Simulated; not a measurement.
# H on a two-dimensional sheet of SnSeS of the 1H type: an adsorbate along a line and in height, part 2 of 2

A grid of calculations on H on a two-dimensional sheet of SnSeS of the 1H type (3 atoms of substrate and one adsorbate in a 1 × 1 cell), to see where the energy is lowest and how it rises around there.

DFT PBE+D3(BJ), scalar-relativistic, plane waves, PAW. Earlier steps stand in the parts before.

### Step 9. Grid point (0.71 Å, 1.06 Å)

Input file input.yaml:

```yaml
crystal:
  lattice:
    - [3.670259754, 0.0, 0.0]
    - [-1.835129877, 3.1785381854, 0.0]
    - [0.0, 0.0, 20.3330043968]
  atoms:
    - { symbol: Sn, position: [0.0, 0.0, 0.2826327887] }
    - { symbol: S, position: [0.3333333333, 0.6666666667, 0.3606453947] }
    - { symbol: Se, position: [0.3333333333, 0.6666666667, 0.1967244939] }
    - { symbol: H, position: [0.4444444444, 0.5555555556, 0.4127773856], spin: 1.0 }
basis:
  ecutwfc: 420
kpoints:
  mp_grid: { grid: [9, 9, 1] }
hamiltonian:
  xc: pbe
  dispersion: d3bj
scf:
  occupations: { method: gaussian, width: 0.05 }
output:
  forces: true
  eigenvalues: true
  populations: true
  write_density: true
  write_potential: true
  elf: true
  volumetric_format: npy
magnetization:
  spin_polarized: true
efield:
  axis: 3
  dipole_correction: true
  ramp_width: 0.04
```

Command:

```console
$ dft run input.yaml --threads 1 --pin off --max-ram 3072MiB --backend cpu --events-out ev --progress --plain --runs-dir out
```

The program printed, shortened:

```text
Warning: RAYON_NUM_THREADS=1 ignored (pool sized by the plan → 1); use --threads N
[...]
Pseudopotentials: kind: paw
Pseudopotential: Sn, paw, valence charge 14, recommended cutoff 420 eV (normal), Sn.paw
Pseudopotential: S, paw, valence charge 6, recommended cutoff 420 eV (normal), S.paw
Pseudopotential: Se, paw, valence charge 16, recommended cutoff 420 eV (normal), Se.paw
Pseudopotential: H, paw, valence charge 1, recommended cutoff 420 eV (normal), H.paw
Functional definition: PBE
[...]
Crystal: 4 atoms, lattice volume = 237.206 Å³
Basis set: ecut = 420 eV, 4627 PW (Γ), exchange–correlation on 50×50×288 points (8 copies of the dense FFT grid, shifted against one another)
Bands: 23, of which v1, the nominal top of the filled ones, is band 19 counted from 1 (18 counted from 0)
Symmetry: 2 space group operations
k-points: 25 of 81 (time reversal used)
[...]
Starting moments: Σ|m| = 1 μB on 1 of 4 sites
[...]
WARN: the starting moments were not kept: the SCF closed with an absolute magnetisation of 7.1e-6 μB, where they sum to 1 μB in size (1 site). That is at most 0.1 of that sum. Measured as dr2_m measures the in/out step, that magnetisation stands 3.9e-12 eV from none, at or under the [...]
WARN: The output density's exchange-correlation potential varies sharply where the density is thin. Do not read a vacuum level from v_tot or v_xc, or from such a field of the output density. On a cell that repeats whose density bears no net charge and no dipole along the vacuum's axis use [...]
Absolute magnetization: 0.0000 μB (∫|ρ↑−ρ↓|, with the PAW one-centre terms)
Spin contamination: 0.0000 ħ² per cell (⟨S²⟩ above its minimum at these occupations)
Per-site moments (μB) at R_I (Å): [(7.013946629150174e-7, 1.0918709496652776), (1.0832162955618105e-7, 0.5254347806328237), (1.7734100110960017e-6, 1.1327979565779274), (1.7560755984534556e-7, 0.5254347806328237)]
Free energy (F): -12411.568170 eV
[...]
E sigma→0 (E₀):  -12411.566729 eV
Entropy (-TS):   -0.002883 eV (-0.721 meV/atom)
Fermi energy:    -0.275336 eV
Dipole field:    D = 0.088573 V/Å  (p = 0.116109 e·Å, saw-weighted, corrected)
Work function:   Φ+ = 3.4568 eV   Φ− = 5.2578 eV
Levels:          The Fermi level and band energies are counted from a zero that moves with the ramp; work functions are not
[...]
--- Forces (eV/Å), atoms counted from 1 ---
  atom   1  Sn    -0.41812682     0.24140563    -2.31448140
  atom   2  S     -1.12923414     0.65196363    -0.22236777
  atom   3  Se     0.11304456    -0.06526631     0.23787754
  atom   4  H      1.43431616    -0.82810282     2.29896920
[...]
--- Band table (eV; the first three rows and the last of 50) ---
[... band rows left out ...]
[...]
--- Löwdin populations: 4 sites ---
  site symbol       q [e]    m [muB]
     0     Sn     13.5069     0.0000
     1      S      6.2056     0.0000
     2     Se     16.2068     0.0000
     3      H      0.8648     0.0000
  spilling = 0.005838 (of n_electrons = 37.000000)
```

Run time: 47 s. Hardware: 1 thread of Arm Neoverse V2, shared host; peak memory 0.56 GiB.

From the log: work function 3.46 eV (top face), 5.26 eV (bottom face); dipole along +c 0.116 e·Å per cell.

By site:

```csv
atom,Löwdin electrons
Sn1,13.51
S2,6.21
Se3,16.21
H4,0.86
```

The Löwdin counts miss 0.22 of the 37 electrons, which the atomic orbitals do not span, so they are no charges.

The maps below are laid out on this run's own conventional cell (a, b, c = 6.357, 3.670, 20.333 Å).

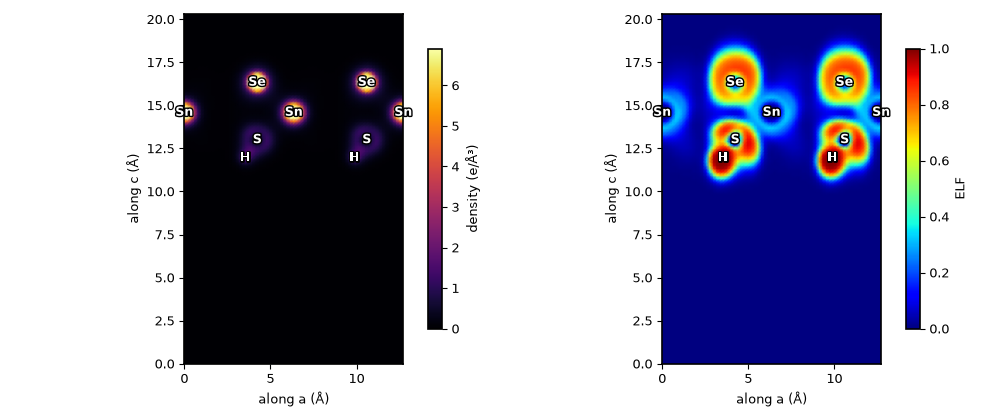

Density (left) and ELF (right) in a lattice plane of the grid's cell (edges 6.36 and 20.33 Å, at 0.000 of the third edge), which holds Sn and S and Se and H. Only atoms in the plane are labelled; the density scale stops at 6.91 e/Å³. Both are smooth fields of the valence electrons: close to the nuclei they are not physical.

The highest ELF values outside the cores: 1.00 at H; 0.91 beside S, off the lines to its neighbours, 0.8 Å from S; 0.85 beside Se, off the lines to its neighbours, 0.9 Å from Se.

### Step 10. The run at (3.53 Å, 3.11 Å)

Changes to input.yaml since step 9:

```diff
@@ -9,3 +9,3 @@
     - { symbol: Se, position: [0.3333333333, 0.6666666667, 0.1967244939] }
-    - { symbol: H, position: [0.4444444444, 0.5555555556, 0.4127773856], spin: 1.0 }
+    - { symbol: H, position: [0.8888888889, 0.1111111111, 0.5135986888], spin: 1.0 }
 basis:
@@ -23,6 +23,2 @@
   populations: true
-  write_density: true
-  write_potential: true
-  elf: true
-  volumetric_format: npy
 magnetization:
```

Command:

```console
$ dft run input.yaml --threads 1 --pin off --max-ram 3072MiB --backend cpu --events-out ev --progress --plain --runs-dir out
```

The program printed, shortened:

```text
Warning: RAYON_NUM_THREADS=1 ignored (pool sized by the plan → 1); use --threads N
[...]
[... 6 set-up lines as earlier in the session ...]
[...]
Crystal: 4 atoms, lattice volume = 237.206 Å³
Basis set: ecut = 420 eV, 4627 PW (Γ), exchange–correlation on 50×50×288 points (8 copies of the dense FFT grid, shifted against one another)
Bands: 23, of which v1, the nominal top of the filled ones, is band 19 counted from 1 (18 counted from 0)
[... 1 set-up line as earlier in the session ...]
k-points: 25 of 81 (time reversal used)
[...]
Free energy (F): -12409.951035 eV
[...]
E sigma→0 (E₀):  -12409.951030 eV
Entropy (-TS):   -0.000010 eV (-0.002 meV/atom)
Fermi energy:    -1.322918 eV
Dipole field:    D = -0.016247 V/Å  (p = -0.021298 e·Å, saw-weighted, corrected)
Work function:   Φ+ = 5.7771 eV   Φ− = 5.4468 eV
Levels:          The Fermi level and band energies are counted from a zero that moves with the ramp; work functions are not
[...]
--- Forces (eV/Å), atoms counted from 1 ---
  atom   1  Sn    -0.00087339     0.00050425    -0.00289220
  atom   2  S     -0.00097816     0.00056474     0.02739692
  atom   3  Se     0.00055169    -0.00031852     0.00460671
  atom   4  H      0.00129982    -0.00075045    -0.02911222
[...]
--- Band table (eV; the first three rows and the last of 50) ---
[... band rows left out ...]
[...]
--- Löwdin populations: 4 sites ---
  site symbol       q [e]    m [muB]
     0     Sn     13.3103     0.0024
     1      S      6.3104     0.0004
     2     Se     16.2397     0.0041
     3      H      0.9984     0.9908
  spilling = 0.003817 (of n_electrons = 37.000000)
```

It took 50 s on 1 thread of Arm Neoverse V2, shared host; peak memory 0.56 GiB.

From the log: gap on the mesh 0.23 eV (a mesh can miss band crossings, so it may be none); dipole along +c -0.021 e·Å per cell.

### Step 11. Grid point (4.94 Å, 3.11 Å)

Changes to input.yaml since step 10:

```diff
@@ -9,3 +9,3 @@
     - { symbol: Se, position: [0.3333333333, 0.6666666667, 0.1967244939] }
-    - { symbol: H, position: [0.8888888889, 0.1111111111, 0.5135986888], spin: 1.0 }
+    - { symbol: H, position: [1.1111111111, -0.1111111111, 0.5135986888], spin: 1.0 }
 basis:
```

Command:

```console
$ dft run input.yaml --threads 1 --pin off --max-ram 3072MiB --backend cpu --events-out ev --progress --plain --runs-dir out
```

The program printed, shortened:

```text
[...]
this state was not tested for a lower state beside it, because the mixer in use, unlike msr1, does not test its closes by its own steps (another_mixer; see scf.mixing.algorithm and scf.lower_state_search)
SCF converged after 13 iterations
an eigenvalue changed by more than its tolerance at an iteration that met the thresholds in force, so the SCF went on 1 time: the last check found none over its tolerance
Magnetization: 1.0000 μB (19.0000 up, 18.0000 down)
Absolute magnetization: 1.0052 μB (∫|ρ↑−ρ↓|, with the PAW one-centre terms)
Spin contamination: 0.0003 ħ² per cell (⟨S²⟩ above its minimum at these occupations)
Per-site moments (μB) at R_I (Å): [(0.0011524243786711161, 1.0918709496652776), (0.00589859358487403, 1.0918709496652776), (0.002971905184365756, 1.1327979565779274), (0.9153750485380013, 1.4090226583270753)]
Free energy (F): -12409.949470 eV
[...]
E sigma→0 (E₀):  -12409.949465 eV
Entropy (-TS):   -0.000010 eV (-0.002 meV/atom)
Fermi energy:    -1.328467 eV
Dipole field:    D = -0.017048 V/Å  (p = -0.022348 e·Å, saw-weighted, corrected)
Work function:   Φ+ = 5.7929 eV   Φ− = 5.4463 eV
Levels:          The Fermi level and band energies are counted from a zero that moves with the ramp; work functions are not
[...]
--- Forces (eV/Å), atoms counted from 1 ---
  atom   1  Sn     0.00003833    -0.00002213    -0.00344665
  atom   2  S      0.01061379    -0.00612788     0.02440388
  atom   3  Se    -0.00404689     0.00233647     0.00418909
  atom   4  H     -0.00660034     0.00381071    -0.02518293
[...]
--- Band table (eV; the first three rows and the last of 50) ---
[... band rows left out ...]
[...]
--- Löwdin populations: 4 sites ---
  site symbol       q [e]    m [muB]
     0     Sn     13.3103     0.0025
     1      S      6.3099     0.0005
     2     Se     16.2397     0.0047
     3      H      0.9989     0.9900
  spilling = 0.003818 (of n_electrons = 37.000000)
```

It took 36 s on 1 thread of Arm Neoverse V2, shared host; peak memory 0.55 GiB.

This gives gap on the mesh 0.23 eV (a mesh can miss band crossings, so it may be none); dipole along +c -0.022 e·Å per cell.

### Step 12. Energy over the grid

65 points were computed, and 7 have no value (skipped by design, atoms too close, or no result). Energies in eV, from the lowest computed point:

```
height of H4 above the plane of S2 (Å) ↓, position of H4 along the long diagonal of the hexagonal surface cell, from above S2 (Å) →  0.00  0.71  1.41  2.12  2.83  3.53  4.24  4.94  5.65
                                                                                                                               3.11  1.63  1.63  1.62  1.62  1.62  1.62  1.62  1.62  1.63
                                                                                                                               2.41  1.64  1.61  1.59  1.59  1.59  1.59  1.59  1.60  1.62
                                                                                                                               1.91  1.10  1.31  1.51  1.54  1.54  1.55  1.55  1.53  1.32
                                                                                                                               1.51  0.12  0.43  1.18  1.45  1.37  1.41  1.49  1.22  0.45
                                                                                                                               1.06  1.84  0.00  0.45  1.07  0.83  0.96  1.26  0.60  0.04
                                                                                                                               0.61     –  4.98  0.06  0.81  0.56  0.86  1.35  0.46  5.07
                                                                                                                               0.15     –     –  0.25  0.84  0.61  1.06  1.86  1.04     –
                                                                                                                              −0.30     –     –  0.72  1.11  0.92  2.32  4.60  2.53     –
```

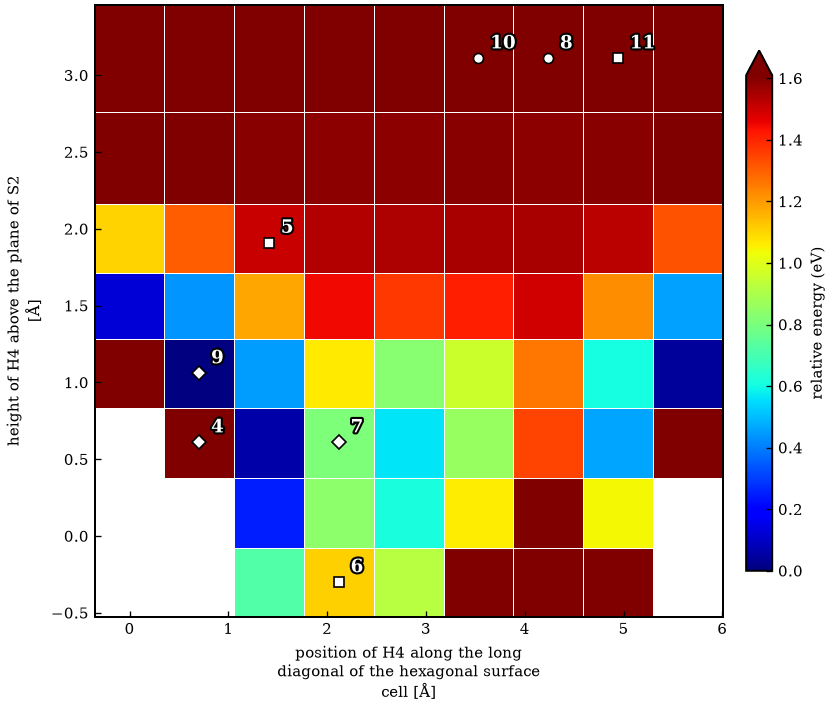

The map; numbers mark the steps of this session that print a point's run. In the figure: one coloured cell a grid point, one colour for all values above the top of the scale, blanks where no value was computed.

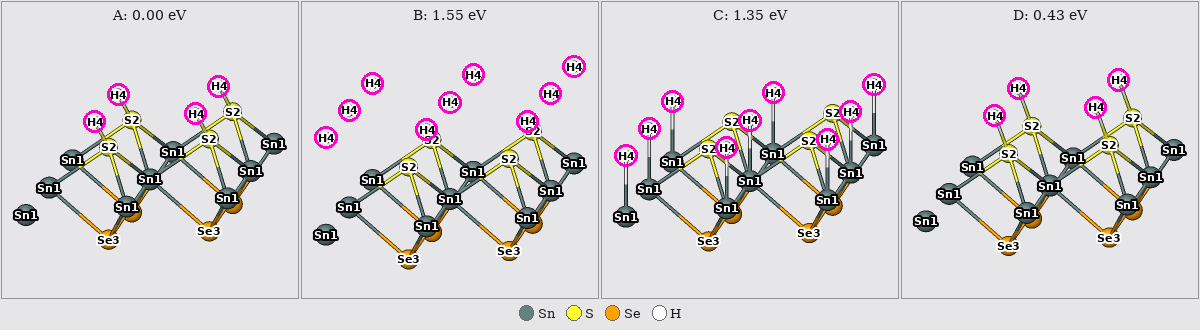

Structures on the grid, at one scale: A at (0.71 Å, 1.06 Å); B at (4.24 Å, 1.91 Å); C at (4.24 Å, 0.61 Å); D at (0.71 Å, 1.51 Å). Rings mark the moved atoms.

On the same grid, dipole moment (e·Å):

```
height of H4 above the plane of S2 (Å) ↓, position of H4 along the long diagonal of the hexagonal surface cell, from above S2 (Å) →    0.00    0.71    1.41    2.12    2.83    3.53    4.24    4.94    5.65
                                                                                                                               3.11  −0.030  −0.027  −0.022  −0.020  −0.021  −0.021  −0.021  −0.022  −0.027
                                                                                                                               2.41  −0.037  −0.036  −0.021  −0.015  −0.018  −0.019  −0.017  −0.023  −0.040
                                                                                                                               1.91   0.029   0.001  −0.020  −0.013  −0.017  −0.019  −0.015  −0.025   0.004
                                                                                                                               1.51   0.124   0.084   0.009  −0.011  −0.010  −0.013  −0.014   0.005   0.083
                                                                                                                               1.06   0.147   0.116   0.041   0.000   0.016   0.016  −0.005   0.042   0.118
                                                                                                                               0.61       –   0.097   0.052   0.018   0.029   0.036   0.021   0.064   0.102
                                                                                                                               0.15       –       –   0.045   0.015   0.022   0.011   0.008   0.052       –
                                                                                                                              −0.30       –       –   0.041   0.011   0.010  −0.005  −0.028   0.013       –
```

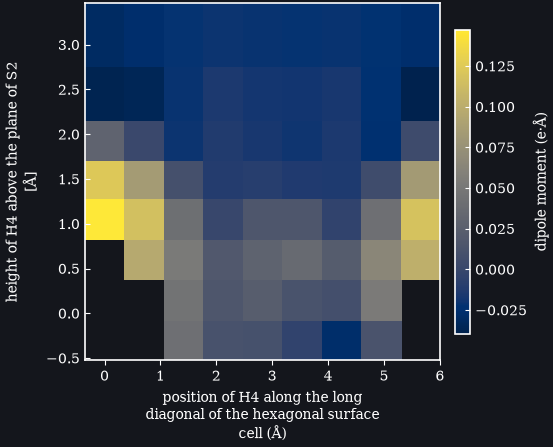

The dipole moment over the grid. The picture shows one coloured cell a grid point, blanks where no value was computed.

### Step 13. Results

The summary covers parts 1 to 2.

| quantity | value |
| --- | --- |
| lowest point | (0.71 Å, 1.06 Å) [nearest 1 S at 1.27 Å] |
| highest computed point (blank points may lie higher) | (5.65 Å, 0.61 Å), 5.07 eV above the lowest |
| dipole moment (e·Å) | −0.040 at (5.65 Å, 2.41 Å) to 0.147 at (0.00 Å, 1.06 Å); 0.116 at the lowest point |
| time for all points | 39 min on 1 thread, shared host |

What this shows: The lowest computed point is at (0.71 Å, 1.06 Å) [nearest 1 S at 1.27 Å]. The highest computed point, (5.65 Å, 0.61 Å) [nearest 1 S at 0.93 Å], lies 5.07 eV above the lowest. Between some neighbouring points the energy changes steeply, from close contacts of the rigid frames or a change of state; the map doesn't tell which. The host is rigid and the atom is kept to this plane, so wells and barriers of the map are not those of diffusion. The gap on the mesh closes on part of the grid. Where forces pass 15 eV/Å atoms stand far too close, the PAW spheres overlap strongly and those numbers are rough.
